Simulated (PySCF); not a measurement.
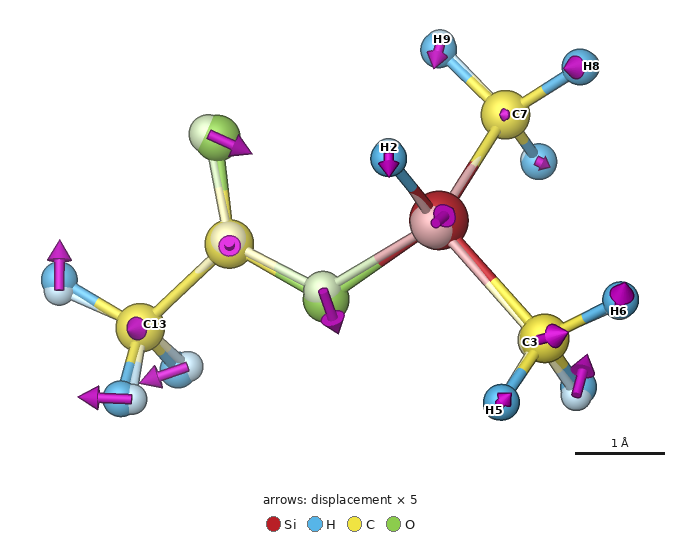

This is a relaxation of C₄H₁₀O₂Si. The starting structure is drawn faded, the final one solid; purple arrows show the displacements, magnified 5 times. The two geometries are superimposed by the best rigid fit.

A ball-and-stick model, seen at a tilt.

The start comes from GFN2-xTB. Its atoms were then displaced at random by about 0.03 Å.

All numbers below come from PBE0-D3(BJ)/def2-SVP geometry optimisation, gas phase (PySCF). 

Describe the change and its energy.

After 7 geometry steps the energy has fallen by 0.800 eV. An O atom moves most after the best rigid fit: 0.13 Å. Largest moves by element: O 0.13 Å, H 0.12 Å, Si 0.10 Å, C 0.10 Å. Among the contacts that change: C–Si 1.974 → 1.864 Å, C–Si 1.799 → 1.866 Å, O–Si 1.660 → 1.726 Å, C–O 1.279 → 1.337 Å. Among the angles between lasting bonds that change: Si–C–H 123.0° → 110.8°, C–C–H 101.4° → 110.0°, H–Si–C 118.7° → 110.7°.

Time and hardware: the PBE0-D3(BJ)/def2-SVP geometry optimisation behind this (17 atoms in its input) took 2.2 min of wall time on one thread of AMD EPYC, with a peak memory of 0.65 GiB. The host was shared with other jobs.
